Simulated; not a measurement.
# Be3B2Se: one candidate of a structure search, part 2 of 3

The task: take a trial cell of Be3B2Se to zero force and stress.

DFT PBE, scalar-relativistic, plane waves, PAW. The steps go on from the part before.

### 3 Rough relaxation on the coarse mesh

Contents of input.yaml:

```yaml
crystal:
  lattice:
    - [4.02161484, 0.0, 0.0]
    - [-2.01080742, 3.48282061, 0.0]
    - [0.0, 0.0, 5.57383145]
  atoms:
    - { symbol: Be, position: [0.33333333, 0.66666667, 0.5] }
    - { symbol: Be, position: [0.66666667, 0.33333333, 0.5] }
    - { symbol: Be, position: [0.0, 0.0, 0.0] }
    - { symbol: B, position: [0.33333333, 0.66666667, 0.0] }
    - { symbol: B, position: [0.66666667, 0.33333333, 0.0] }
    - { symbol: Se, position: [0.0, 0.0, 0.5] }
basis:
  ecutwfc: 420
kpoints:
  mp_grid: { grid: [6, 6, 4] }
hamiltonian:
  xc: pbe
scf:
  occupations: { method: gaussian, width: 0.1 }
  lower_state_search: "off"
output:
  forces: true
  stress: true
  eigenvalues: true
relax:
  adjacent_minimum: "off"
  f_tol: 0.04
  max_steps: 70
  cell: { stress_tol: 0.4 }
```

Started as:

```
dft run input.yaml --threads 1 --pin off --max-ram 2560MiB --backend cpu --events-out ev --progress --plain --runs-dir out
```

The log of the run:

```text
Warning: RAYON_NUM_THREADS=1 ignored (pool sized by the plan → 1); use --threads N
Engine: dft, x86_64-unknown-linux-gnu
Pseudopotentials: kind: paw
Pseudopotential: Be, paw, valence charge 2, recommended cutoff 420 eV (normal), Be.paw
Pseudopotential: B, paw, valence charge 3, recommended cutoff 420 eV (normal), B.paw
Pseudopotential: Se, paw, valence charge 16, recommended cutoff 420 eV (normal), Se.paw
Functional definition: PBE
  parameter kappa = 0.804
  parameter beta = 0.06672455060314922
  exchange = pbe_x(kappa = kappa, mu = beta*pi^2/3)
  correlation = pbe_c(beta = beta)
Crystal: 6 atoms, lattice volume = 78.070 Å³
Basis set: ecut = 420 eV, 1519 PW (Γ), exchange–correlation on 54×54×80 points (8 copies of the dense FFT grid, shifted against one another)
Bands: 20, of which v1, the nominal top of the filled ones, is band 14 counted from 1 (13 counted from 0)
Symmetry: 24 space group operations
Space group: P6/mmm (ITA 191), of the structure as read, at distance tolerance 4.3e-5 Å
k-points: 21 of 144
Non-local potential: Be, projectors of the file, l = 0: 2, l = 1: 2, l = 2: 1
Non-local potential: B, projectors of the file, l = 0: 2, l = 1: 2, l = 2: 1
Non-local potential: Se, projectors of the file, l = 0: 2, l = 1: 2, l = 2: 3, l = 3: 1
PAW form: soft (Blöchl's): semilocal exchange-correlation on the pseudo side does not see the compensation charge
PAW one-centre angular grid: Be, 110 points (default); XC on 64 Gauss nodes
PAW one-centre angular grid: B, 110 points (default); XC on 64 Gauss nodes
PAW one-centre angular grid: Se, 590 points (default); XC on 64 Gauss nodes
Initial density: superposition of atomic densities (neutral atoms: chi_scale 0, normalization atom), corrected by the library's trained network
Initial wavefunctions: pseudopotential atomic-orbital guess
Functional: x = pbe(κ = 0.804, μ = 0.2195149727645171), c = pbe(β = 0.06672455060314922)
SCF iter   1: F=—  HF=-6052.248557 eV  |F-HF|=—  |Δ(HF+E_count)|=         —  Δρ=4.23e-3  dr2=2.14e-2  ethr=1.77e-3  ⟨swp⟩=5.5  Hψ=2131  notcnv=0
preconditioner: auto → Kerker (q_TF=auto, 2.300 Å⁻¹)  [metal: Δε(μ)=0.022 eV  Ē_g=8.230 eV  σ=0.100 eV  W_gap=0.13  n_scr=22 (ndim 8)  ℏωp=17.8 eV  f_vac=0.000  D(μ)=2.78/eV (n_scr^D=22)]
SCF iter   2: F=—  HF=-6052.245204 eV  |F-HF|=—  |Δ(HF+E_count)|=   3.35e-3  Δρ=2.67e-3  dr2=1.11e-2  ethr=7.65e-5  ⟨swp⟩=1.0  Hψ=588  notcnv=0
SCF iter   3: F=—  HF=-6052.243540 eV  |F-HF|=—  |Δ(HF+E_count)|=   1.66e-3  Δρ=1.17e-3  dr2=3.48e-3  ethr=3.95e-5  ⟨swp⟩=2.0  Hψ=559  notcnv=0
SCF iter   4: F=—  HF=-6052.243057 eV  |F-HF|=—  |Δ(HF+E_count)|=   4.83e-4  Δρ=5.76e-4  dr2=7.28e-4  ethr=1.24e-5  ⟨swp⟩=1.1  Hψ=404  notcnv=0
SCF iter   5: F=—  HF=-6052.242940 eV  |F-HF|=—  |Δ(HF+E_count)|=   1.16e-4  Δρ=1.46e-4  dr2=4.35e-5  ethr=2.60e-6  ⟨swp⟩=2.1  Hψ=504  notcnv=0
SCF iter   6: F=—  HF=-6052.242793 eV  |F-HF|=—  |Δ(HF+E_count)|=   1.47e-4  Δρ=3.83e-5  dr2=1.41e-6  ethr=1.55e-7  ⟨swp⟩=2.7  Hψ=696  notcnv=0
SCF iter   7: F=—  HF=-6052.242793 eV  |F-HF|=—  |Δ(HF+E_count)|=   4.01e-8  Δρ=1.17e-5  dr2=2.05e-7  ethr=5.05e-9  ⟨swp⟩=2.7  Hψ=686  notcnv=0
SCF iter   8: F=-6052.242793 eV  HF=-6052.242793 eV  |F-HF|=2.23e-9  |Δ(HF+E_count)|=   3.40e-9  Δρ=1.54e-6  dr2=4.05e-9  ethr=3.57e-10  ⟨swp⟩=5.8  Hψ=1409  notcnv=0
SCF 1 converged in 8 iterations: F = -6052.242793 eV  dr2 = 4.05e-9
relax step   1: F+E_penalty+E_count = -6052.24279337 eV  Δ(F+E_penalty+E_count) = +0.000e0 eV  max|allowed force component| = 3.269e-16 eV/Å  Δτ_max = 0.0000 Å  P = -14.929 GPa  Ω = 78.070 Å³  (8 SCF iters, dr2 threshold 1.00e-7 eV, accepted)
Crystal: 6 atoms, lattice volume = 70.051 Å³
Basis set: ecut = 420 eV, 1397 PW (Γ), exchange–correlation on 54×54×80 points (8 copies of the dense FFT grid, shifted against one another)
Initial density: handed on by an earlier stage of this run
Initial wavefunctions: those handed on with the density
iter 1 solved again at ethr=1.81e-4 eV; its pass at ethr=3.10e-3 eV (dr2=5.06e-2 eV) is discarded
SCF iter   1: F=—  HF=-6052.918407 eV  |F-HF|=—  |Δ(HF+E_count)|=         —  Δρ=5.76e-3  dr2=5.06e-2  ethr=1.81e-4  ⟨swp⟩=1.0  Hψ=2484  notcnv=0
preconditioner: auto → Resta (q_TF=auto, 2.342 Å⁻¹)  ε∞=5.6  [insulator: Δε(μ)=0.148 eV  Ē_g=8.757 eV  σ=0.100 eV  W_gap=0.56  n_scr=20 (ndim 8)  ℏωp=18.8 eV  f_vac=0.000  D(μ)=2.35/eV (n_scr^D=22)  ε∞_Penn≈5.6]
SCF iter   2: F=—  HF=-6052.905672 eV  |F-HF|=—  |Δ(HF+E_count)|=   1.27e-2  Δρ=2.31e-3  dr2=5.55e-3  ethr=1.81e-4  ⟨swp⟩=2.0  Hψ=581  notcnv=0
preconditioner: auto → Kerker (q_TF=auto, 2.342 Å⁻¹)  [metal: Δε(μ)=0.020 eV  Ē_g=8.773 eV  σ=0.100 eV  W_gap=0.11  n_scr=20 (ndim 8)  ℏωp=18.8 eV  f_vac=0.000  D(μ)=2.44/eV (n_scr^D=22)]
SCF iter   3: F=—  HF=-6052.903993 eV  |F-HF|=—  |Δ(HF+E_count)|=   1.68e-3  Δρ=9.34e-4  dr2=7.09e-4  ethr=1.98e-5  ⟨swp⟩=2.7  Hψ=740  notcnv=0
SCF iter   4: F=—  HF=-6052.903937 eV  |F-HF|=—  |Δ(HF+E_count)|=   5.66e-5  Δρ=3.56e-4  dr2=1.02e-4  ethr=2.53e-6  ⟨swp⟩=2.6  Hψ=735  notcnv=0
SCF iter   5: F=—  HF=-6052.903895 eV  |F-HF|=—  |Δ(HF+E_count)|=   4.15e-5  Δρ=1.03e-4  dr2=7.67e-6  ethr=3.63e-7  ⟨swp⟩=2.0  Hψ=681  notcnv=0
SCF iter   6: F=-6052.903895 eV  HF=-6052.903895 eV  |F-HF|=1.94e-8  |Δ(HF+E_count)|=   3.62e-7  Δρ=1.73e-5  dr2=1.66e-7  ethr=2.14e-9  ⟨swp⟩=2.4  Hψ=1515  notcnv=0
the search or the solves at the SCF's close seem to have found levels that the self-consistency loop had missed (the run counts 1). By its estimate they hold under 1e-12 electrons; where the run keeps them, the occupations were computed again with them
SCF 2 converged in 6 iterations: F = -6052.903895 eV  dr2 = 1.66e-7
relax step   2: F+E_penalty+E_count = -6052.90389541 eV  Δ(F+E_penalty+E_count) = -6.611e-1 eV  max|allowed force component| = 2.128e-16 eV/Å  Δτ_max = 0.0000 Å  P = -10.791 GPa  Ω = 70.051 Å³  energy of the carried Pulay correction = +3.368e-3 eV  (6 SCF iters, dr2 threshold 6.00e-7 eV, accepted)
Crystal: 6 atoms, lattice volume = 62.826 Å³
Basis set: ecut = 420 eV, 1241 PW (Γ), exchange–correlation on 54×54×80 points (8 copies of the dense FFT grid, shifted against one another)
iter 1 solved again at ethr=1.71e-4 eV; its pass at ethr=3.10e-3 eV (dr2=4.78e-2 eV) is discarded
SCF iter   1: F=—  HF=-6053.259209 eV  |F-HF|=—  |Δ(HF+E_count)|=         —  Δρ=6.23e-3  dr2=4.78e-2  ethr=1.71e-4  ⟨swp⟩=1.0  Hψ=2520  notcnv=0
preconditioner: auto → Kerker (q_TF=auto, 2.384 Å⁻¹)  [metal: Δε(μ)=0.094 eV  Ē_g=9.346 eV  σ=0.100 eV  W_gap=0.42  n_scr=20 (ndim 8)  ℏωp=19.9 eV  f_vac=0.000  D(μ)=3.38/eV (n_scr^D=22)]
SCF iter   2: F=—  HF=-6053.248834 eV  |F-HF|=—  |Δ(HF+E_count)|=   1.04e-2  Δρ=3.14e-3  dr2=1.06e-2  ethr=1.71e-4  ⟨swp⟩=1.7  Hψ=465  notcnv=0
SCF iter   3: F=—  HF=-6053.245953 eV  |F-HF|=—  |Δ(HF+E_count)|=   2.88e-3  Δρ=8.35e-4  dr2=4.86e-4  ethr=3.80e-5  ⟨swp⟩=2.0  Hψ=751  notcnv=0
SCF iter   4: F=—  HF=-6053.245854 eV  |F-HF|=—  |Δ(HF+E_count)|=   9.90e-5  Δρ=4.13e-4  dr2=9.09e-5  ethr=1.73e-6  ⟨swp⟩=2.0  Hψ=701  notcnv=0
SCF iter   5: F=—  HF=-6053.245850 eV  |F-HF|=—  |Δ(HF+E_count)|=   3.71e-6  Δρ=7.73e-5  dr2=4.13e-6  ethr=3.25e-7  ⟨swp⟩=1.2  Hψ=453  notcnv=0
SCF iter   6: F=-6053.245850 eV  HF=-6053.245850 eV  |F-HF|=4.30e-8  |Δ(HF+E_count)|=   3.41e-7  Δρ=1.38e-5  dr2=9.71e-8  ethr=2.14e-9  ⟨swp⟩=6.0  Hψ=1971  notcnv=0
the search or the solves at the SCF's close seem to have found levels that the self-consistency loop had missed (the run counts 1). By its estimate they hold under 1e-12 electrons; where the run keeps them, the occupations were computed again with them
SCF 3 converged in 6 iterations: F = -6053.245850 eV  dr2 = 9.71e-8
relax step   3: F+E_penalty+E_count = -6053.24584955 eV  Δ(F+E_penalty+E_count) = -3.420e-1 eV  max|allowed force component| = 6.384e-16 eV/Å  Δτ_max = 0.0000 Å  P = -2.569 GPa  Ω = 62.826 Å³  energy of the carried Pulay correction = +6.732e-3 eV  (6 SCF iters, dr2 threshold 6.00e-7 eV, accepted)
Crystal: 6 atoms, lattice volume = 59.522 Å³
Basis set: ecut = 420 eV, 1167 PW (Γ), exchange–correlation on 54×54×80 points (8 copies of the dense FFT grid, shifted against one another)
iter 1 solved again at ethr=5.02e-5 eV; its pass at ethr=3.10e-3 eV (dr2=1.41e-2 eV) is discarded
SCF iter   1: F=—  HF=-6053.334492 eV  |F-HF|=—  |Δ(HF+E_count)|=         —  Δρ=4.90e-3  dr2=1.43e-2  ethr=5.02e-5  ⟨swp⟩=1.0  Hψ=2633  notcnv=0
preconditioner: auto → Kerker (q_TF=auto, 2.406 Å⁻¹)  [metal: Δε(μ)=0.023 eV  Ē_g=9.570 eV  σ=0.100 eV  W_gap=0.13  n_scr=20 (ndim 8)  ℏωp=20.4 eV  f_vac=0.000  D(μ)=2.45/eV (n_scr^D=22)]
SCF iter   2: F=—  HF=-6053.332784 eV  |F-HF|=—  |Δ(HF+E_count)|=   1.71e-3  Δρ=2.94e-3  dr2=4.61e-3  ethr=5.02e-5  ⟨swp⟩=1.0  Hψ=420  notcnv=0
SCF iter   3: F=—  HF=-6053.332274 eV  |F-HF|=—  |Δ(HF+E_count)|=   5.10e-4  Δρ=5.11e-4  dr2=1.48e-4  ethr=1.65e-5  ⟨swp⟩=2.2  Hψ=562  notcnv=0
SCF iter   4: F=—  HF=-6053.332200 eV  |F-HF|=—  |Δ(HF+E_count)|=   7.34e-5  Δρ=2.30e-4  dr2=2.91e-5  ethr=5.28e-7  ⟨swp⟩=2.0  Hψ=704  notcnv=0
SCF iter   5: F=—  HF=-6053.332198 eV  |F-HF|=—  |Δ(HF+E_count)|=   2.47e-6  Δρ=3.38e-5  dr2=5.42e-7  ethr=2.14e-9  ⟨swp⟩=4.1  Hψ=2193  notcnv=0
SCF iter   6: F=-6053.332197 eV  HF=-6053.332197 eV  |F-HF|=7.54e-9  |Δ(HF+E_count)|=   6.15e-7  Δρ=8.18e-6  dr2=2.21e-8  ethr=1.94e-9  ⟨swp⟩=5.0  Hψ=1801  notcnv=0
SCF 4 converged in 6 iterations: F = -6053.332197 eV  dr2 = 2.21e-8
relax step   4: F+E_penalty+E_count = -6053.33219736 eV  Δ(F+E_penalty+E_count) = -8.635e-2 eV  max|allowed force component| = 2.961e-16 eV/Å  Δτ_max = 0.0000 Å  P = +2.175 GPa  Ω = 59.522 Å³  energy of the carried Pulay correction = +8.377e-3 eV  (6 SCF iters, dr2 threshold 6.00e-7 eV, accepted)
Crystal: 6 atoms, lattice volume = 59.791 Å³
Basis set: ecut = 420 eV, 1155 PW (Γ), exchange–correlation on 54×54×80 points (8 copies of the dense FFT grid, shifted against one another)
iter 1 solved again at ethr=5.76e-5 eV; its pass at ethr=3.10e-3 eV (dr2=1.61e-2 eV) is discarded
SCF iter   1: F=—  HF=-6053.371523 eV  |F-HF|=—  |Δ(HF+E_count)|=         —  Δρ=5.33e-3  dr2=1.65e-2  ethr=5.76e-5  ⟨swp⟩=1.1  Hψ=2570  notcnv=0
preconditioner: auto → Kerker (q_TF=auto, 2.404 Å⁻¹)  [metal: Δε(μ)=0.031 eV  Ē_g=9.477 eV  σ=0.100 eV  W_gap=0.17  n_scr=20 (ndim 8)  ℏωp=20.4 eV  f_vac=0.000  D(μ)=2.32/eV (n_scr^D=20)]
SCF iter   2: F=—  HF=-6053.368652 eV  |F-HF|=—  |Δ(HF+E_count)|=   2.87e-3  Δρ=3.24e-3  dr2=6.10e-3  ethr=5.76e-5  ⟨swp⟩=1.0  Hψ=420  notcnv=0
SCF iter   3: F=—  HF=-6053.366956 eV  |F-HF|=—  |Δ(HF+E_count)|=   1.70e-3  Δρ=3.27e-4  dr2=6.18e-5  ethr=2.18e-5  ⟨swp⟩=2.0  Hψ=706  notcnv=0
SCF iter   4: F=—  HF=-6053.366979 eV  |F-HF|=—  |Δ(HF+E_count)|=   2.36e-5  Δρ=1.39e-4  dr2=9.84e-6  ethr=2.21e-7  ⟨swp⟩=2.0  Hψ=696  notcnv=0
SCF iter   5: F=—  HF=-6053.366975 eV  |F-HF|=—  |Δ(HF+E_count)|=   4.16e-6  Δρ=5.62e-5  dr2=9.98e-7  ethr=3.51e-8  ⟨swp⟩=2.0  Hψ=693  notcnv=0
SCF iter   6: F=-6053.366976 eV  HF=-6053.366976 eV  |F-HF|=3.69e-9  |Δ(HF+E_count)|=   3.11e-7  Δρ=8.67e-6  dr2=2.93e-8  ethr=2.14e-9  ⟨swp⟩=5.1  Hψ=1789  notcnv=0
SCF 5 converged in 6 iterations: F = -6053.366976 eV  dr2 = 2.93e-8
relax step   5: F+E_penalty+E_count = -6053.36697558 eV  Δ(F+E_penalty+E_count) = -3.478e-2 eV  max|allowed force component| = 2.498e-16 eV/Å  Δτ_max = 0.0000 Å  P = +1.221 GPa  Ω = 59.791 Å³  energy of the carried Pulay correction = +8.228e-3 eV  (6 SCF iters, dr2 threshold 6.00e-7 eV, accepted)
Crystal: 6 atoms, lattice volume = 60.382 Å³
iter 1 solved again at ethr=1.74e-6 eV; its pass at ethr=3.10e-3 eV (dr2=4.88e-4 eV) is discarded
SCF iter   1: F=—  HF=-6053.369603 eV  |F-HF|=—  |Δ(HF+E_count)|=         —  Δρ=8.27e-4  dr2=4.90e-4  ethr=1.74e-6  ⟨swp⟩=2.0  Hψ=2437  notcnv=0
preconditioner: auto → Kerker (q_TF=auto, 2.400 Å⁻¹)  [metal: Δε(μ)=0.020 eV  Ē_g=9.411 eV  σ=0.100 eV  W_gap=0.11  n_scr=20 (ndim 8)  ℏωp=20.3 eV  f_vac=0.000  D(μ)=2.22/eV (n_scr^D=20)]
SCF iter   2: F=—  HF=-6053.369532 eV  |F-HF|=—  |Δ(HF+E_count)|=   7.14e-5  Δρ=4.79e-4  dr2=1.65e-4  ethr=1.74e-6  ⟨swp⟩=1.0  Hψ=420  notcnv=0
SCF iter   3: F=—  HF=-6053.369476 eV  |F-HF|=—  |Δ(HF+E_count)|=   5.58e-5  Δρ=6.86e-5  dr2=2.77e-6  ethr=5.91e-7  ⟨swp⟩=2.3  Hψ=582  notcnv=0
SCF iter   4: F=-6053.369475 eV  HF=-6053.369476 eV  |F-HF|=4.53e-7  |Δ(HF+E_count)|=   4.66e-7  Δρ=1.52e-5  dr2=1.51e-7  ethr=2.14e-9  ⟨swp⟩=6.2  Hψ=1953  notcnv=0
SCF 6 converged in 4 iterations: F = -6053.369475 eV  dr2 = 1.51e-7
relax step   6: F+E_penalty+E_count = -6053.36947529 eV  Δ(F+E_penalty+E_count) = -2.500e-3 eV  max|allowed force component| = 2.868e-16 eV/Å  Δτ_max = 0.0000 Å  P = +0.187 GPa  Ω = 60.382 Å³  energy of the carried Pulay correction = +7.925e-3 eV  (4 SCF iters, dr2 threshold 6.00e-7 eV, accepted)
Basis set: ecut = 420 eV, 1155 PW (Γ), exchange–correlation on 54×54×64 points (8 copies of the dense FFT grid, shifted against one another)
Initial wavefunctions: pseudopotential atomic-orbital guess (no wavefunctions were taken with the density)
iter 1 solved again at ethr=1.68e-6 eV; its pass at ethr=3.10e-3 eV (dr2=4.70e-4 eV) is discarded
SCF iter   1: F=—  HF=-6053.366132 eV  |F-HF|=—  |Δ(HF+E_count)|=         —  Δρ=1.78e-4  dr2=2.15e-6  ethr=1.68e-6  ⟨swp⟩=2.3  Hψ=2954  notcnv=0
eigensolver tolerance schedule: the retry pair's looser diagonalisation over-reported the residual by 217.94 of it (diagonalisation noise at 0.13 of the residual, at the tolerance the schedule requests for it); recorded, not acted on — ethr = c·dr2/N_el stays at c = 1.0e-1
preconditioner: auto → Kerker (q_TF=auto, 2.400 Å⁻¹)  [metal: Δε(μ)=0.015 eV  Ē_g=9.408 eV  σ=0.100 eV  W_gap=0.08  n_scr=20 (ndim 8)  ℏωp=20.3 eV  f_vac=0.000  D(μ)=2.23/eV (n_scr^D=20)]
SCF iter   2: F=—  HF=-6053.366193 eV  |F-HF|=—  |Δ(HF+E_count)|=   6.08e-5  Δρ=9.68e-5  dr2=7.32e-7  ethr=7.67e-9  ⟨swp⟩=2.2  Hψ=642  notcnv=0
SCF iter   3: F=—  HF=-6053.366198 eV  |F-HF|=—  |Δ(HF+E_count)|=   5.06e-6  Δρ=1.30e-5  dr2=1.97e-8  ethr=2.61e-9  ⟨swp⟩=2.0  Hψ=597  notcnv=0
SCF iter   4: F=-6053.366198 eV  HF=-6053.366198 eV  |F-HF|=1.20e-9  |Δ(HF+E_count)|=   6.28e-8  Δρ=2.04e-6  dr2=1.34e-9  ethr=1.37e-11  ⟨swp⟩=4.1  Hψ=1401  notcnv=0
SCF 7 converged in 4 iterations: F = -6053.366198 eV  dr2 = 1.34e-9
relax step   7: F+E_penalty+E_count = -6053.36619826 eV  Δ(F+E_penalty+E_count) = +3.277e-3 eV  max|allowed force component| = 2.837e-16 eV/Å  Δτ_max = 0.0000 Å  P = +0.129 GPa  Ω = 60.382 Å³  stress off target by 2.35e-1 GPa  SCF on the basis re-selected at this cell (its energy is not comparable with the rows above)  (4 SCF iters)
basis re-selected at this cell: Δ(F+E_penalty+E_count) = +3.277e-3 eV, ΔP = -0.058 GPa vs the last step (what re-selecting the basis moved, of the pressure what is left beyond the Pulay correction that the steps carried, after the strain that the cell walked since its last selection, with what the two solves' SCF thresholds leave and, on support functions, any second-order correction that the steps lacked; it is no measure of the basis error at this ecutwfc). The dense FFT grid was sized anew with the basis: this SCF ran on 27×27×32 points, the steps before it on 27×27×40, so part of this shift can come from that change (see relax.cell in the input reference). This SCF's stress stands 2.35e-1 GPa from its target on what of the cell is left free (relax.cell.stress_tol is 4.00e-1 GPa) and its largest allowed force component is 2.84e-16 eV/Å (relax.f_tol is 4.00e-2 eV/Å): within both
SCF converged after 4 iterations
Free energy (F): -6053.366198 eV
Harris-Foulkes:  -6053.366198 eV  (|F-HF|=1.20e-9)
Internal energy: -6053.355059 eV  (E = F + TS)
E sigma→0 (E₀):  -6053.360629 eV
Entropy (-TS):   -0.011139 eV (-1.857 meV/atom)
Fermi energy:    9.689190 eV
--- Per-component energies (eV) ---
  E_band       = -326.327089
  E_kinetic    = 264.472878
  E_local      = -2699.106593  (includes V_loc(G=0)·N_el)
  E_nonlocal   = -556.307142
  E_hartree    = 1343.901423
  E_xc         = -223.998391
  E_vxc        = -232.268574  (∫ρ·V_xc dr)
  E_paw        = -2247.064274  (= ΣΔE_a)
  E_vpaw       = 209.077757  (= ΣTr[D̂ρ^β])
  E_aug_tail   = -0.000577  (compensation charges beyond the density's cutoff)
  E_ewald      = -1935.252384
  E_smearing   = -0.011139  (= −TS)
  E_closure    = -0.000000  (closes the sum)
  Σ components = -6053.366198   (vs F -6053.366198, Δ=0.00e0)
--- Forces (eV/Å), atoms counted from 1 ---
  atom   1  Be     0.00000000    -0.00000000    -0.00000000
  atom   2  Be     0.00000000     0.00000000     0.00000000
  atom   3  Be     0.00000000     0.00000000     0.00000000
  atom   4  B     -0.00000000    -0.00000000    -0.00000000
  atom   5  B     -0.00000000     0.00000000     0.00000000
  atom   6  Se     0.00000000     0.00000000     0.00000000
  max |Σ_I F_I| component: 9.25e-17 eV/Å
--- Stress (GPa, compression-positive) ---
        0.234827       0.000000      -0.000000
        0.000000       0.234827       0.000000
       -0.000000       0.000000      -0.082503
  P = ⅓ Tr σ = 0.1291 GPa (1.291 kbar)
--- Band table (eV; the first three rows and the last of 21) ---
  k-point 0: bands = ["-39.2610", "-39.2610", "-39.1578", "-39.1578", "-39.1389", "-6.4919", "0.4036", "2.1366", "4.8589", "4.8589", "7.3328", "7.3328", "9.2174", "9.7142", "10.0671", "10.6708", "10.6708", "10.7461", "10.7461", "11.9470"]
  k-point 1: bands = ["-39.2610", "-39.2610", "-39.1579", "-39.1579", "-39.1390", "-6.3850", "-0.8772", "4.1577", "5.0004", "5.0004", "7.6677", "7.6677", "8.6344", "9.6885", "10.0056", "10.0056", "10.0483", "10.0483", "10.4170", "11.9598"]
  k-point 2: bands = ["-39.2610", "-39.2610", "-39.1579", "-39.1579", "-39.1390", "-6.2652", "-1.5952", "5.1621", "5.1621", "6.7158", "7.0908", "8.4147", "8.4147", "8.9162", "8.9162", "9.4959", "9.4959", "9.6634", "10.9920", "11.9726"]
  k-point 20: bands = ["-39.2604", "-39.2604", "-39.1580", "-39.1580", "-39.1388", "-5.4080", "1.4824", "1.4824", "1.8442", "1.8442", "2.3992", "9.0367", "10.4851", "10.4851", "11.6859", "12.4312", "12.4312", "13.7229", "15.0696", "15.0696"]
--- Relaxed structure (6 steps of the walk, 6 accepted, 1 SCFs on fresh bases) ---
  F+E_penalty+E_count = -6053.36619826 eV   max|allowed force component| = 2.837e-16 eV/Å   (the final SCF, on the basis selected at the relaxed cell)
  cell:  # Å, volume = 60.3815 Å³
    - [3.8712511436021657, -9.665208279335685e-34, 1.963245431740061e-33]
    - [-1.9356255718010829, 3.3526018347890356, 6.924404646844468e-34]
    - [2.0512126030239104e-33, 2.6791348284393933e-33, 4.652330976405449]
  atoms:
    - { symbol: Be, position: [0.33333333333333326, 0.6666666666666665, 0.5] }
    - { symbol: Be, position: [0.6666666666666666, 0.33333333333333326, 0.5] }
    - { symbol: Be, position: [-3.9338399566914813e-35, -5.107384196879595e-35, 1.49894941722917e-35] }
    - { symbol: B, position: [0.33333333333333326, 0.6666666666666665, 2.486726339348222e-34] }
    - { symbol: B, position: [0.6666666666666666, 0.33333333333333326, -2.5810574232338796e-34] }
    - { symbol: Se, position: [2.3404172751386544e-34, -2.1120761716419363e-35, 0.5] }
```

Run time: 15 s. Hardware: 1 thread of AMD EPYC 7B13 (Zen 3), shared host; peak memory 0.38 GiB.

Relaxation path:

```csv
step,energy from step 1 (eV/cell),largest force component (eV/Å),pressure (GPa),volume (Å³)
1,0.0000,0.0000,-14.93,78.07
2,-0.6611,0.0000,-10.79,70.05
3,-1.0031,0.0000,-2.57,62.83
4,-1.0894,0.0000,2.18,59.52
5,-1.1242,0.0000,1.22,59.79
6,-1.1267,0.0000,0.19,60.38
7,-1.1234,0.0000,0.13,60.38
```

Step 1 is the start. Step 7 repeats the geometry before it on a plane-wave basis chosen anew for that cell, so its energy need not be comparable with the rows above.

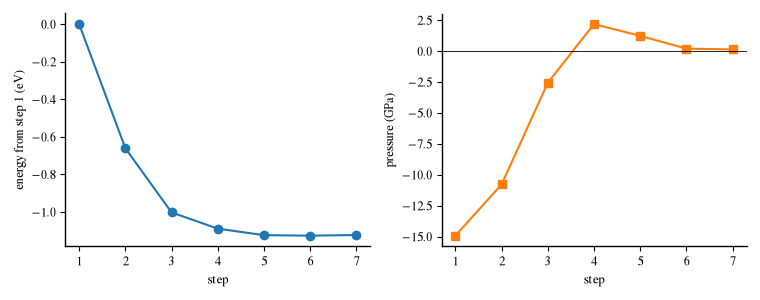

Energy and pressure along the relaxation.

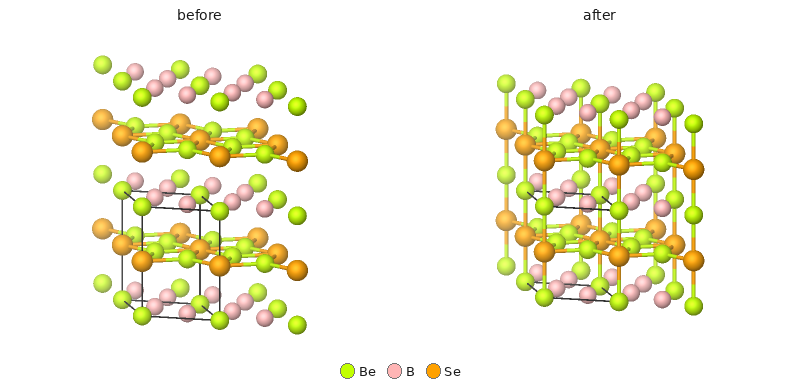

Before and after, at one scale.

|  | before | after | change |
| --- | --- | --- | --- |
| a (Å) | 4.022 | 3.871 | -3.7 % |
| b (Å) | 4.022 | 3.871 | -3.7 % |
| c (Å) | 5.574 | 4.652 | -16.5 % |
| volume (Å³/atom) | 13.01 | 10.06 | -22.7 % |
| shortest distance (Å) | 2.322 | 2.235 | -3.7 % |
| space group (0.01 Å) | P6/mmm | P6/mmm | same |

The run keeps the 24 symmetry operations of the start, so it could not have lowered the symmetry.

[end of part 2 of 3]
